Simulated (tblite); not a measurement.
# Geometry relaxation of Si$_{2}$H$_{3}$OF$_{3}$

System: Si$_{2}$H$_{3}$OF$_{3}$.
Method: GFN2-xTB geometry optimisation, gas phase (tblite 0.8.0).

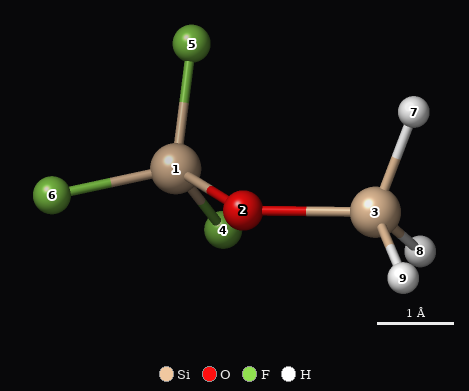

*The starting structure (ball-and-stick view, seen at a tilt; atoms are numbered from 1 in the order of the input).*

Bond lengths as drawn: F–Si 1.67 to 1.70 Å, H–Si 1.43 to 1.44 Å and O–Si 1.75 to 1.78 Å.

## Input
```
{"job": {"kind": "relax", "xc": "GFN2-xTB", "basis": "xTB"}, "charge": 0, "multiplicity": 1}
Si    -0.789028     0.227792     0.449717
O      0.565375     0.242014     1.610756
Si     1.733120    -1.043288     1.825228
F     -1.666391    -1.211755     0.659379
F     -0.193189     0.280110    -1.111010
F     -1.794516     1.539175     0.717398
H      2.702218    -1.034638     0.767153
H      1.058597    -2.299802     1.840975
H      2.406804    -0.880661     3.091903
```

The first line tells a small driver script what to run in tblite; the rest is the geometry in Å.

Machine: 1 CPU thread, shared host.

Launch command:
```bash
OMP_NUM_THREADS=1 python <driver script> task.json out
```

## The program's output
```
step      E/eV     max force
  0    -639.51439    3.642
  1    -640.09084    2.761
  2    -640.38464    5.899
  3    -640.62850    1.421
  4    -640.67058    0.739
  5    -640.70753    0.841
  6    -640.73134    0.736
  7    -640.78220    0.401
  8    -640.79998    0.416
  9    -640.81899    0.351
 10    -640.82648    0.324
 11    -640.83394    0.242
 12    -640.83918    0.294
 13    -640.84615    0.304
 14    -640.85353    0.287
 15    -640.85870    0.224
 16    -640.86048    0.126
 17    -640.86171    0.118
 18    -640.86422    0.162
 19    -640.86787    0.242
 20    -640.87174    0.228
 21    -640.87406    0.118
 22    -640.87538    0.094
 23    -640.87662    0.134
 24    -640.87913    0.251
 25    -640.88382    0.349
 26    -640.89015    0.325
 27    -640.89494    0.191
 28    -640.89754    0.077
 29    -640.89843    0.059
 30    -640.89878    0.067
 31    -640.89912    0.055
 32    -640.89946    0.062
 33    -640.89967    0.041
 34    -640.89979    0.033
 35    -640.89988    0.026
 36    -640.89996    0.021
 37    -640.89998    0.013
 38    -640.89999    0.011
 39    -640.90001    0.010
 40    -640.90003    0.014
 41    -640.90004    0.010
 42    -640.90005    0.006
```

## Trajectory as extended XYZ (Å, eV, eV/Å), 12 of the 43 frames kept, from step=0 to step=42
```
9
Properties=species:S:1:pos:R:3:forces:R:3 step=0 energy=-639.51439
Si   -0.7890    0.2278    0.4497    1.2810  -0.1820   1.4310
O     0.5654    0.2420    1.6108   -2.0880  -1.4110  -2.6290
Si    1.7331   -1.0433    1.8252   -0.9360   1.2700  -0.0260
F    -1.6664   -1.2118    0.6594    1.4780   2.6010  -0.4860
F    -0.1932    0.2801   -1.1110   -1.0710  -0.0960   2.4580
F    -1.7945    1.5392    0.7174    1.7360  -2.2840  -0.4840
H     2.7022   -1.0346    0.7672    0.2210   0.2330  -0.5230
H     1.0586   -2.2998    1.8410   -0.5320  -0.5720  -0.0540
H     2.4068   -0.8807    3.0919   -0.0910   0.4420   0.3130
9
Properties=species:S:1:pos:R:3:forces:R:3 step=4 energy=-640.67058
Si   -0.7366    0.2164    0.4992    0.5890  -0.1390   0.4250
O     0.5076    0.1588    1.5110    0.0140  -0.4130  -0.2420
Si    1.6894   -1.0026    1.8153    0.0740  -0.2680  -0.0580
F    -1.6042   -1.0966    0.6372   -0.0820   0.0360  -0.0410
F    -0.2425    0.2765   -0.9986   -0.0220   0.0260  -0.0390
F    -1.7112    1.4372    0.7015    0.2090  -0.0500   0.1450
H     2.6983   -1.0145    0.7485   -0.2360   0.2560  -0.0360
H     1.0348   -2.3116    1.8376   -0.1390   0.0930  -0.0310
H     2.3874   -0.8447    3.0999   -0.4070   0.4590  -0.1220
9
Properties=species:S:1:pos:R:3:forces:R:3 step=8 energy=-640.79998
Si   -0.6806    0.1880    0.5254   -0.1240  -0.0510  -0.1390
O     0.5598    0.0707    1.5006   -0.2980   0.2850  -0.0540
Si    1.7130   -1.0667    1.8064    0.0460  -0.0360   0.0280
F    -1.6177   -1.0791    0.6270   -0.0290  -0.0930   0.0220
F    -0.2499    0.2822   -0.9901    0.1010  -0.0080  -0.0610
F    -1.6412    1.4154    0.7448    0.1930   0.0870   0.2380
H     2.6571   -0.9525    0.7205    0.2190  -0.0130  -0.2650
H     0.9920   -2.3156    1.8305   -0.0680  -0.3900   0.0140
H     2.2906   -0.7234    3.0864   -0.0400   0.2170   0.2160
9
Properties=species:S:1:pos:R:3:forces:R:3 step=11 energy=-640.83394
Si   -0.6807    0.1740    0.5151   -0.0170  -0.0010  -0.0130
O     0.5541    0.0667    1.4972   -0.0220  -0.1130  -0.0440
Si    1.7194   -1.0851    1.8039   -0.1580   0.1390  -0.0680
F    -1.6268   -1.0874    0.6258    0.0040  -0.0220  -0.0380
F    -0.2395    0.2822   -0.9978    0.0180  -0.0360  -0.0110
F    -1.5979    1.4225    0.7882    0.0980   0.0730   0.1400
H     2.6632   -0.9377    0.6901   -0.0610  -0.1170   0.1280
H     0.9793   -2.3534    1.8300    0.2330   0.0670   0.0100
H     2.2518   -0.6628    3.0990   -0.0930   0.0090  -0.1030
9
Properties=species:S:1:pos:R:3:forces:R:3 step=15 energy=-640.85870
Si   -0.6949    0.1670    0.4989   -0.0580   0.0440  -0.0130
O     0.5308    0.0497    1.4817    0.0240   0.0090   0.0360
Si    1.6972   -1.0699    1.7929    0.1700  -0.1140   0.0900
F    -1.6338   -1.0986    0.6122   -0.0620   0.0570  -0.0960
F    -0.2287    0.2724   -1.0063   -0.0990   0.0000  -0.0040
F    -1.5367    1.4463    0.8588   -0.0170   0.0030  -0.0260
H     2.6576   -0.9604    0.6963   -0.0150  -0.0350   0.0330
H     1.0320   -2.3725    1.8328    0.0900   0.0210   0.0100
H     2.1996   -0.6151    3.0842   -0.0330   0.0160  -0.0300
9
Properties=species:S:1:pos:R:3:forces:R:3 step=19 energy=-640.86787
Si   -0.6972    0.1696    0.5015    0.0740  -0.0280   0.0540
O     0.5340    0.0278    1.4795   -0.0280  -0.1030  -0.0700
Si    1.7184   -1.0828    1.8044   -0.1780   0.1290  -0.1020
F    -1.6572   -1.0826    0.5784   -0.0560   0.0350  -0.0180
F    -0.2560    0.2710   -1.0108   -0.0330   0.0400  -0.0240
F    -1.5193    1.4567    0.8774   -0.0200   0.0200  -0.0100
H     2.6581   -0.9734    0.6990    0.1120  -0.0160  -0.0340
H     1.0691   -2.3854    1.8382    0.0280  -0.1070   0.0470
H     2.1731   -0.5819    3.0840    0.1010   0.0290   0.1570
9
Properties=species:S:1:pos:R:3:forces:R:3 step=23 energy=-640.87662
Si   -0.7086    0.1749    0.4990   -0.0650  -0.0070  -0.0750
O     0.5228    0.0035    1.4680   -0.0200  -0.0420  -0.0340
Si    1.7215   -1.0754    1.8091    0.0980  -0.0720   0.0550
F    -1.6908   -1.0606    0.5416   -0.0610   0.0070   0.0560
F    -0.2894    0.2774   -1.0193    0.0280   0.0770  -0.0240
F    -1.5100    1.4719    0.8908    0.0160  -0.0190  -0.0040
H     2.6796   -0.9998    0.7072    0.0040   0.0590   0.0570
H     1.1261   -2.4098    1.8548   -0.0020   0.0230   0.0540
H     2.1719   -0.5631    3.1004    0.0020  -0.0260  -0.0860
9
Properties=species:S:1:pos:R:3:forces:R:3 step=27 energy=-640.89494
Si   -0.7471    0.1632    0.4577   -0.0020  -0.0010   0.0550
O     0.4888   -0.1323    1.3924   -0.0330  -0.0210  -0.0670
Si    1.7505   -1.0978    1.8248    0.0930   0.0360   0.1480
F    -1.8203   -0.9963    0.5064    0.0560   0.0550  -0.0400
F    -0.3423    0.3614   -1.0565   -0.0150  -0.0400   0.0640
F    -1.4622    1.4868    0.9263    0.0220  -0.0200   0.0010
H     2.7416   -0.9969    0.7581    0.0000   0.0430  -0.0120
H     1.2425   -2.4607    1.9415   -0.0390  -0.0100   0.0190
H     2.1716   -0.5085    3.1007   -0.0810  -0.0420  -0.1680
9
Properties=species:S:1:pos:R:3:forces:R:3 step=31 energy=-640.89912
Si   -0.7569    0.1569    0.4506   -0.0170   0.0310   0.0120
O     0.4792   -0.2086    1.3533   -0.0080  -0.0170  -0.0120
Si    1.7668   -1.1109    1.8360   -0.0150  -0.0190  -0.0490
F    -1.8695   -0.9627    0.4748    0.0090   0.0030  -0.0120
F    -0.3694    0.3835   -1.0628    0.0080  -0.0250   0.0100
F    -1.4135    1.4933    0.9662   -0.0030  -0.0040   0.0070
H     2.7588   -0.9906    0.7720    0.0230   0.0140   0.0040
H     1.2949   -2.4871    1.9766   -0.0040   0.0340   0.0290
H     2.1326   -0.4549    3.0847    0.0080  -0.0180   0.0110
9
Properties=species:S:1:pos:R:3:forces:R:3 step=34 energy=-640.89979
Si   -0.7645    0.1577    0.4470   -0.0110   0.0070  -0.0110
O     0.4717   -0.2398    1.3342    0.0040   0.0020   0.0120
Si    1.7694   -1.1145    1.8336    0.0330   0.0040   0.0040
F    -1.8889   -0.9495    0.4649   -0.0100  -0.0020  -0.0090
F    -0.3770    0.3921   -1.0648    0.0030  -0.0130  -0.0080
F    -1.4022    1.4968    0.9778   -0.0060   0.0060   0.0140
H     2.7727   -0.9855    0.7814    0.0060   0.0040  -0.0100
H     1.3137   -2.4916    1.9978   -0.0140   0.0040   0.0090
H     2.1281   -0.4467    3.0796   -0.0060  -0.0110   0.0000
9
Properties=species:S:1:pos:R:3:forces:R:3 step=38 energy=-640.89999
Si   -0.7624    0.1596    0.4498    0.0030  -0.0060   0.0000
O     0.4748   -0.2259    1.3423    0.0010   0.0060   0.0010
Si    1.7700   -1.1126    1.8312   -0.0040   0.0020  -0.0020
F    -1.8794   -0.9554    0.4673   -0.0080   0.0050  -0.0040
F    -0.3718    0.3835   -1.0631    0.0010  -0.0020   0.0000
F    -1.4110    1.4965    0.9738    0.0060  -0.0090   0.0040
H     2.7706   -0.9845    0.7757   -0.0020   0.0010   0.0020
H     1.3002   -2.4858    1.9926    0.0000   0.0060   0.0000
H     2.1319   -0.4564    3.0820    0.0040  -0.0020   0.0010
9
Properties=species:S:1:pos:R:3:forces:R:3 step=42 energy=-640.90005
Si   -0.7628    0.1579    0.4489   -0.0010   0.0010  -0.0010
O     0.4745   -0.2280    1.3409   -0.0010  -0.0030  -0.0020
Si    1.7707   -1.1121    1.8310    0.0010  -0.0020   0.0000
F    -1.8846   -0.9523    0.4639    0.0000   0.0000  -0.0010
F    -0.3726    0.3832   -1.0638    0.0020  -0.0020   0.0000
F    -1.4075    1.4947    0.9775   -0.0010   0.0020   0.0020
H     2.7719   -0.9835    0.7761   -0.0040   0.0000   0.0020
H     1.3020   -2.4852    1.9952    0.0000   0.0020  -0.0030
H     2.1314   -0.4556    3.0817    0.0050   0.0020   0.0030
```

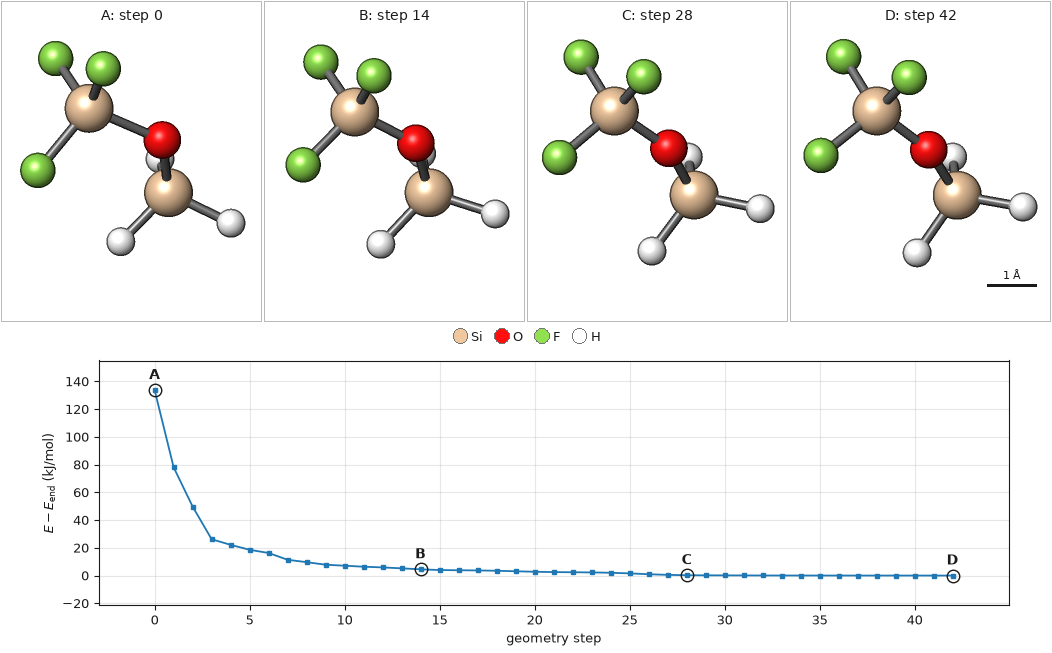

*Frames of the relaxation (ball-and-stick view, seen at a tilt) above the curves, on which the letters mark them (steps are counted from 0).*

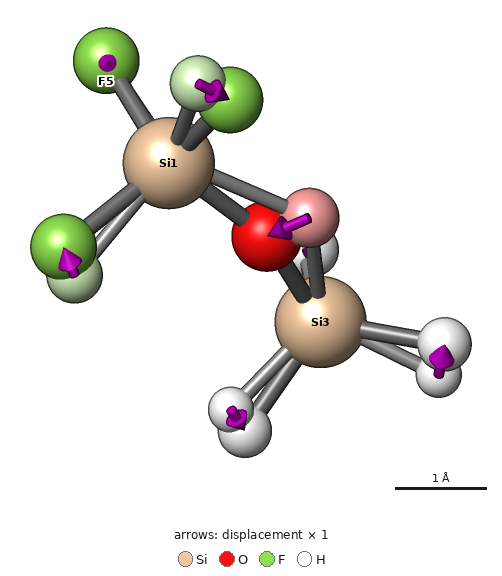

*Start (faint) and end (solid) with the displacements as pink arrows, at true length (ball-and-stick view, seen at a tilt). The two geometries are laid on each other by the best rigid fit.*

O2 moves most after the best rigid fit: 0.55 Å. Largest moves by element: O 0.55 Å, H 0.52 Å, F 0.46 Å, Si 0.08 Å. Distances before and after: Si1–O2 1.784 → 1.573 Å, Si1–F4 1.699 → 1.578 Å, O2–Si3 1.750 → 1.644 Å, Si1–F5 1.671 → 1.578 Å. Among the angles that change: Si1–O2–Si3 125.5° → 157.1°, O2–Si3–H9 109.6° → 102.0°, H8–Si3–H9 108.1° → 114.0°. After 42 geometry steps the energy has fallen by 133.7 kJ/mol. Largest force component: 2.6 eV/Å at the start, 0.005 eV/Å at the end. (Atoms are counted from 1 in the order of the input.)

## Results in brief

```json
{"quantity": "outcome", "value": "converged"}
{"quantity": "total energy", "value": "−640.9001 eV"}
{"quantity": "wall time", "value": "0.51 s"}
{"quantity": "peak memory", "value": "0.18 GiB"}
```

Hardware used: one thread of Arm Neoverse V2. The machine was shared with other jobs.
